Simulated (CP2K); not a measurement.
**PM6 run of C3H8SSi (SMILES C=C(S)[SiH2]C)**

What is the vertical ionisation energy of C3H8SSi at PM6? 

The calculation is run with CP2K 2026.2.

2 further runs of the same task are left out: 2 that didn't finish.

### 1 The system as given

C3H8SSi has 13 atoms, charge 0, and is taken as a singlet. SMILES: `C=C(S)[SiH2]C`. The shape comes from a force field and isn't a relaxed structure. This is one conformer, not always the lowest.

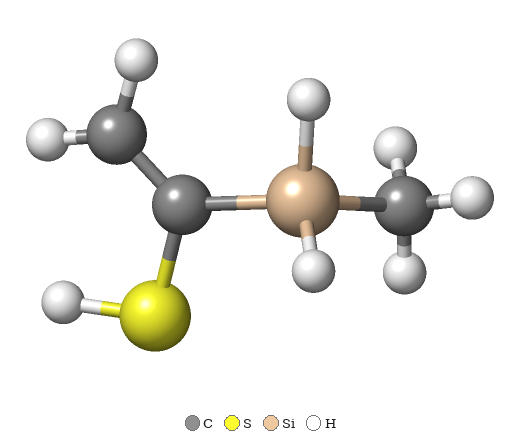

The structure, seen from a chosen angle (carbon grey, sulfur yellow, silicon light orange, hydrogen white).

### 2 Energy and gradient at PM6

calc.inp

```
&GLOBAL
  PROJECT_NAME calc
  RUN_TYPE ENERGY_FORCE
  PRINT_LEVEL MEDIUM
&END GLOBAL

&FORCE_EVAL
  METHOD QS
  &DFT
    &QS
      METHOD PM6
      EPS_DEFAULT 1.0E-10
      &SE
        &COULOMB
          CUTOFF [angstrom] 50
          RC_RANGE [angstrom] 0
        &END COULOMB
        &EXCHANGE
          CUTOFF [angstrom] 50
          RC_RANGE [angstrom] 0
        &END EXCHANGE
      &END SE
    &END QS
    &POISSON
      PERIODIC NONE
      POISSON_SOLVER ANALYTIC
    &END POISSON
    &SCF
      SCF_GUESS ATOMIC
      EPS_SCF 1.0E-06
      MAX_SCF 40
      &OT
        MINIMIZER DIIS
        PRECONDITIONER FULL_ALL
      &END OT
      &OUTER_SCF
        EPS_SCF 1.0E-06
        MAX_SCF 10
      &END OUTER_SCF
    &END SCF
    &PRINT
      &MOMENTS
        PERIODIC F
        REFERENCE COM
        MAX_MOMENT 1
      &END MOMENTS
      &MO_CUBES
        NLUMO 3
        NHOMO -1
        WRITE_CUBE F
      &END MO_CUBES
      &HIRSHFELD OFF
      &END HIRSHFELD
    &END PRINT
  &END DFT
  &SUBSYS
    &CELL
      ABC 13.3 13.7 15.6
      PERIODIC NONE
    &END CELL
    &COORD
      C      6.079250     6.394050     9.816550
      C      6.766750     6.586750     8.694050
      S      8.193650     5.666250     8.441050
      Si     6.410750     7.784850     7.319850
      C      5.867850     6.882350     5.748650
      H      5.121050     7.027550     9.968050
      H      6.327650     5.745550    10.597750
      H      8.292050     5.003750     9.605250
      H      5.195750     8.632150     7.806950
      H      7.475950     8.696250     7.085450
      H      5.007950     6.218650     5.955250
      H      5.597850     7.608250     5.002250
      H      6.647750     6.317150     5.365450
    &END COORD
  &END SUBSYS
  &PRINT
    &FORCES ON
    &END FORCES
  &END PRINT
&END FORCE_EVAL
```

The run is started by

```bash
OMP_NUM_THREADS=1 cp2k.psmp -i calc.inp > calc.out 2>&1
```

Log:

```text
CP2K| version string:                                       CP2K version 2026.2
[...]
 GLOBAL| Method name                                                        CP2K
[...]
 GLOBAL| Run type                                                   ENERGY_FORCE
[...]
                             - Atoms:                                         13
[...]
                             - Spherical basis functions:                     38
[...]
 Number of electrons:                                                         30
[...]
     1 OT DIIS     0.15E+00    0.0     0.31690709       -20.0131954853 -2.00E+01
[...]
    29 OT DIIS     0.15E+00    0.0     0.00000093       -26.5913031508 -8.04E-10
  *** SCF run converged in    29 steps ***
  Core-core repulsion energy [eV]:                           1987.66898927700549
  Core Hamiltonian energy [eV]:                             -1125.61116637023156
  Two-electron integral energy [eV]:                        -3171.28796037590291
  Electronic energy [eV]:                                   -2711.25514655818324
  Total energy [eV]:                                         -723.58615728117752
  Atomic reference energy [eV]:                               723.63762677906686
  Heat of formation [kcal/mol]:                                 1.18691491200093
[...]
 SE_DIPOLE| Moment [Debye]          1.02497873      -0.08265154      -0.71201398
 SE_DIPOLE| Derivative [a.u.]       0.00000000       0.00000000       0.00000000
 *** WARNING in qs_scf_post_se.F:140 :: Printing of MO cube files not ***
 *** implemented for Semi-Empirical method.                           ***
 ENERGY| Total FORCE_EVAL ( QS ) energy [hartree]            -26.591303150846095
 FORCES| Atomic forces [hartree/bohr]
 FORCES|   Atom     x               y               z               |f|
 FORCES|      1 -3.55619634E-02  3.70814096E-02 -1.12194025E-02   5.25885841E-02
 FORCES|      2 -4.81543082E-03  9.14961227E-04  9.06961891E-03   1.03093897E-02
 FORCES|      3  2.03200410E-02 -8.83706700E-03 -1.05014225E-02   2.45209643E-02
 FORCES|      4 -4.61112754E-02  3.51026626E-03 -2.09927441E-03   4.62923173E-02
 FORCES|      5 -1.11572413E-02  1.65594622E-02  3.25295959E-02   3.81690245E-02
 FORCES|      6  2.32522722E-02 -1.99966884E-02  2.36556653E-03   3.07592525E-02
 FORCES|      7  1.43261064E-04 -9.78226686E-03  1.28080766E-02   1.61170746E-02
 FORCES|      8  1.73669095E-03 -2.89450712E-03  2.57749335E-03   4.24708593E-03
 FORCES|      9  1.92217933E-02 -1.25551388E-02 -7.00237192E-03   2.40029594E-02
 FORCES|     10  1.49749985E-02  7.80865340E-03 -2.56472574E-03   1.70822559E-02
 FORCES|     11  1.47097793E-03  1.66868817E-03 -2.05884805E-03   3.03103144E-03
 FORCES|     12 -6.68980215E-03  7.83445224E-03 -1.00995565E-02   1.44268200E-02
 FORCES|     13  2.32156783E-02 -2.13122249E-02 -1.38047497E-02   3.44056647E-02
[...]
```

Wall time 3.6 s (1 thread of AMD EPYC, shared host); peak memory 0.18 GiB.

### 3 The doublet cation, same level

mol.inp

```
&FORCE_EVAL
  METHOD QUICKSTEP
  &DFT
    CHARGE 1
    MULTIPLICITY 2
    UKS T
    &QS
      METHOD PM6
      EPS_DEFAULT 1.0E-10
      &SE
        &COULOMB
          CUTOFF [angstrom] 50
          RC_RANGE [angstrom] 0
        &END
        &EXCHANGE
          CUTOFF [angstrom] 50
          RC_RANGE [angstrom] 0
        &END
      &END
    &END
    &POISSON
      PERIODIC NONE
      POISSON_SOLVER ANALYTIC
    &END
    # SCF settings
    &SCF
      SCF_GUESS ATOMIC
      EPS_SCF 1.0E-06
      MAX_SCF 80
      ADDED_MOS 8
      &DIAGONALIZATION
        ALGORITHM STANDARD
      &END
      &MIXING
        METHOD DIRECT_P_MIXING
        ALPHA 0.4
      &END
    &END
    &PRINT
      &MOMENTS
        PERIODIC F
        REFERENCE COM
        MAX_MOMENT 1
      &END
      &MO ON
        ENERGIES T
        OCCUPATION_NUMBERS T
        NDIGITS 6
        &EACH
          QS_SCF 0
        &END
        ADD_LAST NUMERIC
      &END
      &HIRSHFELD OFF
      &END
    &END
  &END
  &SUBSYS
    # box in angstrom
    &CELL
      ABC 13.3 13.7 15.6
      PERIODIC NONE
    &END
    &COORD
      C      6.079250     6.394050     9.816550
      C      6.766750     6.586750     8.694050
      S      8.193650     5.666250     8.441050
      Si     6.410750     7.784850     7.319850
      C      5.867850     6.882350     5.748650
      H      5.121050     7.027550     9.968050
      H      6.327650     5.745550    10.597750
      H      8.292050     5.003750     9.605250
      H      5.195750     8.632150     7.806950
      H      7.475950     8.696250     7.085450
      H      5.007950     6.218650     5.955250
      H      5.597850     7.608250     5.002250
      H      6.647750     6.317150     5.365450
    &END
  &END
  # extra output
  &PRINT
    &FORCES ON
    &END
  &END
&END

&GLOBAL
  PROJECT_NAME mol
  RUN_TYPE ENERGY_FORCE
  PRINT_LEVEL MEDIUM
&END
```

The run is started by

```bash
OMP_NUM_THREADS=1 cp2k.psmp mol.inp > mol.out
```

Log:

```text
CP2K| version string:                                       CP2K version 2026.2
[...]
 GLOBAL| Method name                                                        CP2K
[...]
 GLOBAL| Run type                                                   ENERGY_FORCE
[...]
                             - Atoms:                                         13
[...]
                             - Spherical basis functions:                     38
[...]
 Number of electrons:                                                         15
[...]
     1 P_Mix/Diag. 0.40E+00    0.0     0.40309966       -18.6295596707 -1.86E+01
[...]
    28 DIIS/Diag.  0.28E-06    0.0     0.00000063       -26.2918175475  6.11E-12
  *** SCF run converged in    28 steps ***
  Core-core repulsion energy [eV]:                           1987.66898927700549
  Core Hamiltonian energy [eV]:                             -1091.60781528481016
  Two-electron integral energy [eV]:                        -3222.99582712856954
  Electronic energy [eV]:                                   -2703.10572884909516
  Total energy [eV]:                                         -715.43673957208944
  Atomic reference energy [eV]:                               723.63762677906686
  Heat of formation [kcal/mol]:                               189.11696668421362
[...]
 SE_DIPOLE| Moment [Debye]         -2.20161537       3.15163383      -3.94322503
 SE_DIPOLE| Derivative [a.u.]       0.00000000       0.00000000       0.00000000
 ENERGY| Total FORCE_EVAL ( QS ) energy [hartree]            -26.291817547522285
 FORCES| Atomic forces [hartree/bohr]
 FORCES|   Atom     x               y               z               |f|
 FORCES|      1 -4.04974601E-02  3.28949962E-02  1.37281830E-03   5.21920461E-02
 FORCES|      2  4.30671177E-02 -2.57996016E-02 -7.15698427E-03   5.07111279E-02
 FORCES|      3 -1.32719334E-02  9.32436301E-03  2.71218522E-03   1.64451789E-02
 FORCES|      4 -5.79643523E-02  2.20902304E-02 -2.31234376E-02   6.62007386E-02
 FORCES|      5 -2.31662272E-03  1.07632613E-02  4.67984912E-02   4.80761200E-02
 FORCES|      6  1.67144668E-02 -1.58061481E-02  3.12171662E-03   2.32153577E-02
 FORCES|      7  3.79355486E-04 -1.26015079E-02  1.73578573E-02   2.14531378E-02
 FORCES|      8  3.61252163E-03 -1.93482718E-03 -2.70256680E-03   4.90894449E-03
 FORCES|      9  1.98286082E-02 -1.42249397E-02 -4.32589530E-03   2.47837846E-02
 FORCES|     10  1.73063516E-02  4.49186261E-03 -1.76819684E-05   1.78797916E-02
 FORCES|     11 -9.07186596E-04  1.85857885E-03 -4.56914571E-03   5.01541578E-03
 FORCES|     12 -7.57004064E-03  9.77991921E-03 -1.16114206E-02   1.69640038E-02
 FORCES|     13  2.16191744E-02 -2.08361871E-02 -1.78559364E-02   3.49337925E-02
[...]
```

Run time: 2 s. Hardware: 1 thread of AMD EPYC, shared host; peak memory 0.19 GiB.

### 4 Summary of results

At PM6:

| quantity | value |
| --- | --- |
| singlet C3H8SSi: total energy | -26.59130 Eh |
| singlet C3H8SSi: dipole moment | 1.25 D |
| singlet C3H8SSi: heat of formation at this unrelaxed shape | 1.2 kcal/mol |
| singlet C3H8SSi: largest force on an atom | 2.704 eV/Å |
| doublet cation: total energy | -26.29182 Eh |
| doublet cation: HOMO energy (highest over α and β) | -14.31 eV |
| doublet cation: LUMO energy (lowest over α and β) | -7.67 eV |
| doublet cation: heat of formation at this unrelaxed shape | 189.1 kcal/mol |
| doublet cation: largest force on an atom | 3.404 eV/Å |
| vertical ionisation energy (to the doublet cation) | 8.149 eV |

**Reading.** Removing an electron at fixed nuclei costs 8.15 eV (786 kJ/mol). The largest force (singlet C3H8SSi) is 2.70 eV/Å: the shape isn't a stationary point for this species at this level.
